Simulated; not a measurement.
**Run report: C3H6FNSi, molecular dynamics (part 1 of 4)**

C3H6FNSi, computed with RHF/6-31G.

It belongs to a series of runs on one base structure; here: dynamics from the start. Figures and captions count atoms from 1; the log counts them from 0 in places.

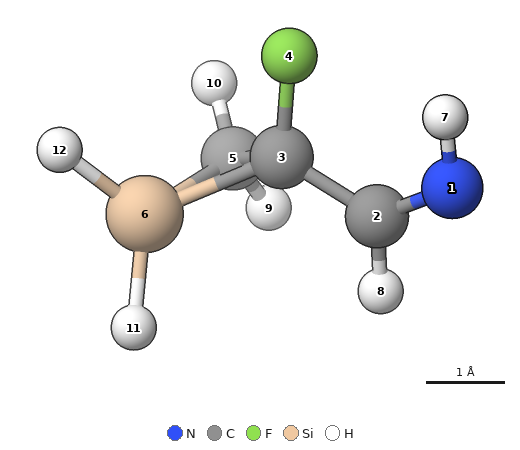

*The starting structure (ball-and-stick view, seen at a tilt; atoms are numbered from 1 in the order of the input).*

Bond lengths as drawn: C–C 1.48 to 1.53 Å, C–F 1.42 Å, C–H 1.08 Å, C–N 1.26 Å, C–Si 1.89 to 1.92 Å, H–N 1.01 Å and H–Si 1.47 to 1.48 Å.

### Input file
```yaml
crystal:
  periodic: [false, false, false]
  atoms:
    - { symbol: "N", position_ang: [-1.850885, 0.288138, 1.766942] }
    - { symbol: C, position_ang: [-1.075488, 0.587456, 0.818488] }
    - { symbol: C, position_ang: [-0.095929, -0.30484, 0.170469] }
    - { symbol: F, position_ang: [-0.233806, -1.631469, 0.648204] }
    - { symbol: C, position_ang: [0.110303, -0.244801, -1.343486] }
    - { symbol: Si, position_ang: [1.675117, 0.200565, -0.373177] }
    - { symbol: H, position_ang: [-1.783109, -0.66272, 2.092569] }
    - { symbol: H, position_ang: [-1.108985, 1.59191, 0.431911] }
    - { symbol: H, position_ang: [-0.442104, 0.510573, -1.874297] }
    - { symbol: H, position_ang: [0.082237, -1.203243, -1.830701] }
    - { symbol: H, position_ang: [2.058259, 1.621501, -0.23952] }
    - { symbol: H, position_ang: [2.741391, -0.80817, -0.233401] }
basis:
  gaussian: { orbitals: "6-31G" }
hamiltonian:
  xc: hf
md:
  timestep: 0.5
  n_steps: 250
  ensemble: nvt_langevin
  temperature: 300.0
  initial_velocities: maxwell_boltzmann
  seed: 557931
  friction: 0.001
scf:
  lower_state_search: "off"
```

Run on 1 thread of Arm Neoverse V1, 24 GiB of memory available, shared host.

Launched with:
```bash
dft run input.yaml --threads 1 --pin off --max-ram 2048MiB --backend cpu --events-out ev --progress --plain --runs-dir out
```

### The program's output
```
Engine: dft, aarch64-unknown-linux-gnu
Functional definition: HF
  exchange = exact_x
  correlation = 0
these checks for a lower state are left out or cut short: stability, starts, cluster_reference, orbital_swaps, neighbouring_geometries, increment
999 factors; integrals over basis functions are off by at most 1.7e-4 eV
mean field evaluation 1: about -15225.4158 eV, gradient 3.7e1 eV
mean field evaluation 2: about -15225.4230 eV, gradient 3.7e1 eV
mean field evaluation 4: about -15229.2294 eV, gradient 4.0e0 eV
mean field evaluation 8: about -15229.3160 eV, gradient 2.5e-4 eV
mean field -15229.31562028 eV, -559.6670262443 hartree, gradient 8.5e-7 eV, S^2 0.000000; 0 other end points of the search recorded, 0 dependent functions left out
the calculation of the forces begins
reference -15229.31562028 eV, -559.6670262443 hartree; 27, 27 occupied and 43, 43 virtual orbitals, 999 factors
md step     0: t =     0.00 fs  T =   275.0 K  F+E_penalty+E_count = -15229.31562028 eV  E_kin = 0.426558 eV  (26 SCF iters)
these checks for a lower state are left out or cut short: stability, starts, cluster_reference, orbital_swaps, neighbouring_geometries, increment
999 factors; integrals over basis functions are off by at most 1.7e-4 eV
mean field evaluation 16: about -15229.3041 eV, gradient 4.3e-2 eV
mean field -15229.30412490 eV, -559.6666037969 hartree, gradient 2.0e-6 eV, S^2 0.000000; 0 other end points of the search recorded, 0 dependent functions left out
the calculation of the forces begins
reference -15229.30412490 eV, -559.6666037969 hartree; 27, 27 occupied and 43, 43 virtual orbitals, 999 factors
md step     1: t =     0.50 fs  T =   265.2 K  F+E_penalty+E_count = -15229.30412490 eV  E_kin = 0.411409 eV  (22 SCF iters)
[... from here on the SCF iterations and repeated set-up lines of each step are left out, up to the last step ...]
md step     2: t =     1.00 fs  T =   248.7 K  F+E_penalty+E_count = -15229.27357769 eV  E_kin = 0.385724 eV  (22 SCF iters)
md step     3: t =     1.50 fs  T =   222.6 K  F+E_penalty+E_count = -15229.23252264 eV  E_kin = 0.345325 eV  (22 SCF iters)
md step     4: t =     2.00 fs  T =   194.3 K  F+E_penalty+E_count = -15229.19101324 eV  E_kin = 0.301455 eV  (22 SCF iters)
md step     5: t =     2.50 fs  T =   171.9 K  F+E_penalty+E_count = -15229.15684467 eV  E_kin = 0.266681 eV  (22 SCF iters)
md step     6: t =     3.00 fs  T =   159.1 K  F+E_penalty+E_count = -15229.13436582 eV  E_kin = 0.246723 eV  (22 SCF iters)
md step     7: t =     3.50 fs  T =   155.6 K  F+E_penalty+E_count = -15229.12443244 eV  E_kin = 0.241389 eV  (22 SCF iters)
md step     8: t =     4.00 fs  T =   153.9 K  F+E_penalty+E_count = -15229.12344833 eV  E_kin = 0.238701 eV  (22 SCF iters)
md step     9: t =     4.50 fs  T =   152.8 K  F+E_penalty+E_count = -15229.12365948 eV  E_kin = 0.236945 eV  (22 SCF iters)
md step    10: t =     5.00 fs  T =   149.6 K  F+E_penalty+E_count = -15229.11715052 eV  E_kin = 0.232106 eV  (22 SCF iters)
md step    11: t =     5.50 fs  T =   137.4 K  F+E_penalty+E_count = -15229.09930116 eV  E_kin = 0.213147 eV  (22 SCF iters)
md step    12: t =     6.00 fs  T =   121.9 K  F+E_penalty+E_count = -15229.07111813 eV  E_kin = 0.189041 eV  (22 SCF iters)
md step    13: t =     6.50 fs  T =   104.9 K  F+E_penalty+E_count = -15229.03927388 eV  E_kin = 0.162694 eV  (22 SCF iters)
md step    14: t =     7.00 fs  T =    89.8 K  F+E_penalty+E_count = -15229.01397702 eV  E_kin = 0.139322 eV  (22 SCF iters)
md step    15: t =     7.50 fs  T =    84.9 K  F+E_penalty+E_count = -15229.00478227 eV  E_kin = 0.131735 eV  (22 SCF iters)
md step    16: t =     8.00 fs  T =    93.0 K  F+E_penalty+E_count = -15229.01616435 eV  E_kin = 0.144250 eV  (22 SCF iters)
md step    17: t =     8.50 fs  T =   113.6 K  F+E_penalty+E_count = -15229.04392741 eV  E_kin = 0.176225 eV  (22 SCF iters)
md step    18: t =     9.00 fs  T =   133.6 K  F+E_penalty+E_count = -15229.07722941 eV  E_kin = 0.207247 eV  (22 SCF iters)
md step    19: t =     9.50 fs  T =   150.3 K  F+E_penalty+E_count = -15229.10438550 eV  E_kin = 0.233118 eV  (21 SCF iters)
md step    20: t =    10.00 fs  T =   164.3 K  F+E_penalty+E_count = -15229.11812221 eV  E_kin = 0.254827 eV  (21 SCF iters)
md step    21: t =    10.50 fs  T =   166.8 K  F+E_penalty+E_count = -15229.11720804 eV  E_kin = 0.258693 eV  (21 SCF iters)
md step    22: t =    11.00 fs  T =   161.8 K  F+E_penalty+E_count = -15229.10547350 eV  E_kin = 0.251002 eV  (22 SCF iters)
md step    23: t =    11.50 fs  T =   149.5 K  F+E_penalty+E_count = -15229.09079056 eV  E_kin = 0.231830 eV  (22 SCF iters)
md step    24: t =    12.00 fs  T =   146.5 K  F+E_penalty+E_count = -15229.08058403 eV  E_kin = 0.227267 eV  (22 SCF iters)
md step    25: t =    12.50 fs  T =   144.1 K  F+E_penalty+E_count = -15229.07886739 eV  E_kin = 0.223481 eV  (22 SCF iters)
md step    26: t =    13.00 fs  T =   145.0 K  F+E_penalty+E_count = -15229.08720844 eV  E_kin = 0.224854 eV  (22 SCF iters)
md step    27: t =    13.50 fs  T =   152.0 K  F+E_penalty+E_count = -15229.10249523 eV  E_kin = 0.235813 eV  (22 SCF iters)
md step    28: t =    14.00 fs  T =   162.8 K  F+E_penalty+E_count = -15229.11967707 eV  E_kin = 0.252583 eV  (22 SCF iters)
md step    29: t =    14.50 fs  T =   168.7 K  F+E_penalty+E_count = -15229.13278750 eV  E_kin = 0.261710 eV  (21 SCF iters)
md step    30: t =    15.00 fs  T =   169.5 K  F+E_penalty+E_count = -15229.13702351 eV  E_kin = 0.262964 eV  (21 SCF iters)
md step    31: t =    15.50 fs  T =   165.2 K  F+E_penalty+E_count = -15229.13147770 eV  E_kin = 0.256311 eV  (21 SCF iters)
md step    32: t =    16.00 fs  T =   156.9 K  F+E_penalty+E_count = -15229.11780153 eV  E_kin = 0.243329 eV  (21 SCF iters)
md step    33: t =    16.50 fs  T =   145.7 K  F+E_penalty+E_count = -15229.09956347 eV  E_kin = 0.225976 eV  (21 SCF iters)
md step    34: t =    17.00 fs  T =   131.1 K  F+E_penalty+E_count = -15229.08183720 eV  E_kin = 0.203293 eV  (22 SCF iters)
md step    35: t =    17.50 fs  T =   127.1 K  F+E_penalty+E_count = -15229.06960012 eV  E_kin = 0.197169 eV  (23 SCF iters)
md step    36: t =    18.00 fs  T =   123.2 K  F+E_penalty+E_count = -15229.06532048 eV  E_kin = 0.191027 eV  (23 SCF iters)
md step    37: t =    18.50 fs  T =   125.0 K  F+E_penalty+E_count = -15229.06772473 eV  E_kin = 0.193907 eV  (23 SCF iters)
md step    38: t =    19.00 fs  T =   124.9 K  F+E_penalty+E_count = -15229.07330595 eV  E_kin = 0.193789 eV  (23 SCF iters)
md step    39: t =    19.50 fs  T =   128.0 K  F+E_penalty+E_count = -15229.07816166 eV  E_kin = 0.198498 eV  (23 SCF iters)
md step    40: t =    20.00 fs  T =   126.0 K  F+E_penalty+E_count = -15229.07889181 eV  E_kin = 0.195397 eV  (23 SCF iters)
md step    41: t =    20.50 fs  T =   121.5 K  F+E_penalty+E_count = -15229.07475986 eV  E_kin = 0.188427 eV  (23 SCF iters)
md step    42: t =    21.00 fs  T =   118.2 K  F+E_penalty+E_count = -15229.06818053 eV  E_kin = 0.183330 eV  (23 SCF iters)
md step    43: t =    21.50 fs  T =   115.6 K  F+E_penalty+E_count = -15229.06277430 eV  E_kin = 0.179341 eV  (23 SCF iters)
md step    44: t =    22.00 fs  T =   116.8 K  F+E_penalty+E_count = -15229.06138357 eV  E_kin = 0.181210 eV  (23 SCF iters)
md step    45: t =    22.50 fs  T =   124.9 K  F+E_penalty+E_count = -15229.06489078 eV  E_kin = 0.193698 eV  (23 SCF iters)
md step    46: t =    23.00 fs  T =   128.2 K  F+E_penalty+E_count = -15229.07335870 eV  E_kin = 0.198830 eV  (23 SCF iters)
md step    47: t =    23.50 fs  T =   138.6 K  F+E_penalty+E_count = -15229.08733814 eV  E_kin = 0.215061 eV  (23 SCF iters)
md step    48: t =    24.00 fs  T =   149.7 K  F+E_penalty+E_count = -15229.10571145 eV  E_kin = 0.232241 eV  (23 SCF iters)
md step    49: t =    24.50 fs  T =   161.5 K  F+E_penalty+E_count = -15229.12557220 eV  E_kin = 0.250464 eV  (23 SCF iters)
md step    50: t =    25.00 fs  T =   175.8 K  F+E_penalty+E_count = -15229.14390418 eV  E_kin = 0.272696 eV  (23 SCF iters)
md step    51: t =    25.50 fs  T =   186.1 K  F+E_penalty+E_count = -15229.15664927 eV  E_kin = 0.288698 eV  (23 SCF iters)
md step    52: t =    26.00 fs  T =   184.9 K  F+E_penalty+E_count = -15229.16000152 eV  E_kin = 0.286855 eV  (23 SCF iters)
md step    53: t =    26.50 fs  T =   181.4 K  F+E_penalty+E_count = -15229.15338386 eV  E_kin = 0.281374 eV  (23 SCF iters)
md step    54: t =    27.00 fs  T =   171.1 K  F+E_penalty+E_count = -15229.13919551 eV  E_kin = 0.265332 eV  (23 SCF iters)
md step    55: t =    27.50 fs  T =   161.3 K  F+E_penalty+E_count = -15229.12242314 eV  E_kin = 0.250247 eV  (22 SCF iters)
md step    56: t =    28.00 fs  T =   154.6 K  F+E_penalty+E_count = -15229.10750539 eV  E_kin = 0.239852 eV  (22 SCF iters)
md step    57: t =    28.50 fs  T =   148.3 K  F+E_penalty+E_count = -15229.09619456 eV  E_kin = 0.230035 eV  (22 SCF iters)
md step    58: t =    29.00 fs  T =   145.4 K  F+E_penalty+E_count = -15229.08852095 eV  E_kin = 0.225479 eV  (22 SCF iters)
md step    59: t =    29.50 fs  T =   144.2 K  F+E_penalty+E_count = -15229.08170487 eV  E_kin = 0.223678 eV  (22 SCF iters)
md step    60: t =    30.00 fs  T =   138.3 K  F+E_penalty+E_count = -15229.07365340 eV  E_kin = 0.214527 eV  (22 SCF iters)
md step    61: t =    30.50 fs  T =   127.4 K  F+E_penalty+E_count = -15229.06339216 eV  E_kin = 0.197571 eV  (22 SCF iters)
md step    62: t =    31.00 fs  T =   121.9 K  F+E_penalty+E_count = -15229.05187809 eV  E_kin = 0.189023 eV  (22 SCF iters)
md step    63: t =    31.50 fs  T =   118.0 K  F+E_penalty+E_count = -15229.04102637 eV  E_kin = 0.183017 eV  (22 SCF iters)
md step    64: t =    32.00 fs  T =   111.9 K  F+E_penalty+E_count = -15229.03341332 eV  E_kin = 0.173550 eV  (22 SCF iters)
md step    65: t =    32.50 fs  T =   110.7 K  F+E_penalty+E_count = -15229.03179359 eV  E_kin = 0.171680 eV  (22 SCF iters)
md step    66: t =    33.00 fs  T =   110.0 K  F+E_penalty+E_count = -15229.03891687 eV  E_kin = 0.170638 eV  (22 SCF iters)
md step    67: t =    33.50 fs  T =   118.3 K  F+E_penalty+E_count = -15229.05627911 eV  E_kin = 0.183492 eV  (21 SCF iters)
md step    68: t =    34.00 fs  T =   135.0 K  F+E_penalty+E_count = -15229.08337181 eV  E_kin = 0.209466 eV  (21 SCF iters)
md step    69: t =    34.50 fs  T =   157.1 K  F+E_penalty+E_count = -15229.11684920 eV  E_kin = 0.243643 eV  (21 SCF iters)
md step    70: t =    35.00 fs  T =   177.6 K  F+E_penalty+E_count = -15229.14962491 eV  E_kin = 0.275428 eV  (21 SCF iters)
md step    71: t =    35.50 fs  T =   193.0 K  F+E_penalty+E_count = -15229.17401403 eV  E_kin = 0.299405 eV  (21 SCF iters)
md step    72: t =    36.00 fs  T =   200.3 K  F+E_penalty+E_count = -15229.18482575 eV  E_kin = 0.310767 eV  (21 SCF iters)
md step    73: t =    36.50 fs  T =   197.7 K  F+E_penalty+E_count = -15229.18205492 eV  E_kin = 0.306682 eV  (21 SCF iters)
md step    74: t =    37.00 fs  T =   190.3 K  F+E_penalty+E_count = -15229.17094450 eV  E_kin = 0.295142 eV  (22 SCF iters)
md step    75: t =    37.50 fs  T =   182.7 K  F+E_penalty+E_count = -15229.15823809 eV  E_kin = 0.283464 eV  (22 SCF iters)
md step    76: t =    38.00 fs  T =   177.5 K  F+E_penalty+E_count = -15229.15028806 eV  E_kin = 0.275345 eV  (21 SCF iters)
md step    77: t =    38.50 fs  T =   174.8 K  F+E_penalty+E_count = -15229.14983940 eV  E_kin = 0.271205 eV  (22 SCF iters)
md step    78: t =    39.00 fs  T =   175.7 K  F+E_penalty+E_count = -15229.15372362 eV  E_kin = 0.272542 eV  (21 SCF iters)
md step    79: t =    39.50 fs  T =   176.1 K  F+E_penalty+E_count = -15229.15705799 eV  E_kin = 0.273156 eV  (22 SCF iters)
md step    80: t =    40.00 fs  T =   176.8 K  F+E_penalty+E_count = -15229.15570179 eV  E_kin = 0.274219 eV  (22 SCF iters)
md step    81: t =    40.50 fs  T =   169.6 K  F+E_penalty+E_count = -15229.14670786 eV  E_kin = 0.263084 eV  (22 SCF iters)
md step    82: t =    41.00 fs  T =   157.0 K  F+E_penalty+E_count = -15229.12954970 eV  E_kin = 0.243453 eV  (22 SCF iters)
md step    83: t =    41.50 fs  T =   143.8 K  F+E_penalty+E_count = -15229.10622466 eV  E_kin = 0.223086 eV  (23 SCF iters)
md step    84: t =    42.00 fs  T =   128.0 K  F+E_penalty+E_count = -15229.08128929 eV  E_kin = 0.198608 eV  (23 SCF iters)
md step    85: t =    42.50 fs  T =   115.4 K  F+E_penalty+E_count = -15229.06029647 eV  E_kin = 0.178967 eV  (23 SCF iters)
md step    86: t =    43.00 fs  T =   106.7 K  F+E_penalty+E_count = -15229.04762898 eV  E_kin = 0.165434 eV  (23 SCF iters)
md step    87: t =    43.50 fs  T =   106.3 K  F+E_penalty+E_count = -15229.04606192 eV  E_kin = 0.164907 eV  (23 SCF iters)
md step    88: t =    44.00 fs  T =   108.6 K  F+E_penalty+E_count = -15229.05397787 eV  E_kin = 0.168454 eV  (23 SCF iters)
md step    89: t =    44.50 fs  T =   117.5 K  F+E_penalty+E_count = -15229.06506723 eV  E_kin = 0.182315 eV  (23 SCF iters)
md step    90: t =    45.00 fs  T =   122.3 K  F+E_penalty+E_count = -15229.07123958 eV  E_kin = 0.189640 eV  (23 SCF iters)
md step    91: t =    45.50 fs  T =   123.5 K  F+E_penalty+E_count = -15229.06738742 eV  E_kin = 0.191559 eV  (23 SCF iters)
md step    92: t =    46.00 fs  T =   114.3 K  F+E_penalty+E_count = -15229.05382208 eV  E_kin = 0.177272 eV  (23 SCF iters)
md step    93: t =    46.50 fs  T =   101.5 K  F+E_penalty+E_count = -15229.03646687 eV  E_kin = 0.157416 eV  (23 SCF iters)
md step    94: t =    47.00 fs  T =    94.5 K  F+E_penalty+E_count = -15229.02425357 eV  E_kin = 0.146579 eV  (23 SCF iters)
md step    95: t =    47.50 fs  T =    92.0 K  F+E_penalty+E_count = -15229.02406657 eV  E_kin = 0.142774 eV  (23 SCF iters)
md step    96: t =    48.00 fs  T =   100.4 K  F+E_penalty+E_count = -15229.03846694 eV  E_kin = 0.155682 eV  (22 SCF iters)
md step    97: t =    48.50 fs  T =   114.8 K  F+E_penalty+E_count = -15229.06481098 eV  E_kin = 0.178017 eV  (22 SCF iters)
md step    98: t =    49.00 fs  T =   137.7 K  F+E_penalty+E_count = -15229.09709517 eV  E_kin = 0.213597 eV  (21 SCF iters)
md step    99: t =    49.50 fs  T =   155.7 K  F+E_penalty+E_count = -15229.12703076 eV  E_kin = 0.241479 eV  (21 SCF iters)
md step   100: t =    50.00 fs  T =   169.3 K  F+E_penalty+E_count = -15229.14767440 eV  E_kin = 0.262611 eV  (21 SCF iters)
md step   101: t =    50.50 fs  T =   175.4 K  F+E_penalty+E_count = -15229.15657012 eV  E_kin = 0.272035 eV  (21 SCF iters)
md step   102: t =    51.00 fs  T =   178.1 K  F+E_penalty+E_count = -15229.15519310 eV  E_kin = 0.276295 eV  (22 SCF iters)
md step   103: t =    51.50 fs  T =   172.0 K  F+E_penalty+E_count = -15229.14838713 eV  E_kin = 0.266865 eV  (22 SCF iters)
md step   104: t =    52.00 fs  T =   167.8 K  F+E_penalty+E_count = -15229.14194696 eV  E_kin = 0.260275 eV  (22 SCF iters)
md step   105: t =    52.50 fs  T =   165.4 K  F+E_penalty+E_count = -15229.13968133 eV  E_kin = 0.256608 eV  (22 SCF iters)
md step   106: t =    53.00 fs  T =   168.0 K  F+E_penalty+E_count = -15229.14165973 eV  E_kin = 0.260604 eV  (22 SCF iters)
md step   107: t =    53.50 fs  T =   168.7 K  F+E_penalty+E_count = -15229.14534298 eV  E_kin = 0.261654 eV  (22 SCF iters)
md step   108: t =    54.00 fs  T =   173.3 K  F+E_penalty+E_count = -15229.14721346 eV  E_kin = 0.268860 eV  (22 SCF iters)
md step   109: t =    54.50 fs  T =   174.8 K  F+E_penalty+E_count = -15229.14349311 eV  E_kin = 0.271181 eV  (22 SCF iters)
md step   110: t =    55.00 fs  T =   169.3 K  F+E_penalty+E_count = -15229.13127490 eV  E_kin = 0.262604 eV  (22 SCF iters)
md step   111: t =    55.50 fs  T =   156.9 K  F+E_penalty+E_count = -15229.11092385 eV  E_kin = 0.243327 eV  (22 SCF iters)
md step   112: t =    56.00 fs  T =   140.3 K  F+E_penalty+E_count = -15229.08562093 eV  E_kin = 0.217698 eV  (22 SCF iters)
md step   113: t =    56.50 fs  T =   123.0 K  F+E_penalty+E_count = -15229.06026973 eV  E_kin = 0.190761 eV  (22 SCF iters)
md step   114: t =    57.00 fs  T =   111.1 K  F+E_penalty+E_count = -15229.04021614 eV  E_kin = 0.172271 eV  (22 SCF iters)
md step   115: t =    57.50 fs  T =   103.1 K  F+E_penalty+E_count = -15229.02966292 eV  E_kin = 0.159859 eV  (22 SCF iters)
md step   116: t =    58.00 fs  T =   102.8 K  F+E_penalty+E_count = -15229.03043512 eV  E_kin = 0.159517 eV  (22 SCF iters)
md step   117: t =    58.50 fs  T =   109.9 K  F+E_penalty+E_count = -15229.04019849 eV  E_kin = 0.170518 eV  (22 SCF iters)
md step   118: t =    59.00 fs  T =   120.4 K  F+E_penalty+E_count = -15229.05355338 eV  E_kin = 0.186760 eV  (22 SCF iters)
md step   119: t =    59.50 fs  T =   129.0 K  F+E_penalty+E_count = -15229.06421131 eV  E_kin = 0.200039 eV  (22 SCF iters)
md step   120: t =    60.00 fs  T =   131.0 K  F+E_penalty+E_count = -15229.06847972 eV  E_kin = 0.203233 eV  (22 SCF iters)
md step   121: t =    60.50 fs  T =   128.6 K  F+E_penalty+E_count = -15229.06775326 eV  E_kin = 0.199457 eV  (22 SCF iters)
md step   122: t =    61.00 fs  T =   127.6 K  F+E_penalty+E_count = -15229.06579552 eV  E_kin = 0.197997 eV  (22 SCF iters)
md step   123: t =    61.50 fs  T =   126.8 K  F+E_penalty+E_count = -15229.06660193 eV  E_kin = 0.196648 eV  (22 SCF iters)
md step   124: t =    62.00 fs  T =   127.4 K  F+E_penalty+E_count = -15229.07305260 eV  E_kin = 0.197580 eV  (22 SCF iters)
md step   125: t =    62.50 fs  T =   132.0 K  F+E_penalty+E_count = -15229.08345610 eV  E_kin = 0.204721 eV  (22 SCF iters)
md step   126: t =    63.00 fs  T =   136.4 K  F+E_penalty+E_count = -15229.09398169 eV  E_kin = 0.211617 eV  (22 SCF iters)
md step   127: t =    63.50 fs  T =   140.4 K  F+E_penalty+E_count = -15229.10063589 eV  E_kin = 0.217808 eV  (22 SCF iters)
md step   128: t =    64.00 fs  T =   146.4 K  F+E_penalty+E_count = -15229.10134714 eV  E_kin = 0.227142 eV  (22 SCF iters)
md step   129: t =    64.50 fs  T =   145.9 K  F+E_penalty+E_count = -15229.09470773 eV  E_kin = 0.226244 eV  (22 SCF iters)
md step   130: t =    65.00 fs  T =   143.3 K  F+E_penalty+E_count = -15229.08178923 eV  E_kin = 0.222305 eV  (22 SCF iters)
```

Time and hardware: the run behind this (12 atoms in its input) took 7.9 min of wall time on one thread of Arm Neoverse V1. The machine was shared, so the time is rough. The program was a development build.
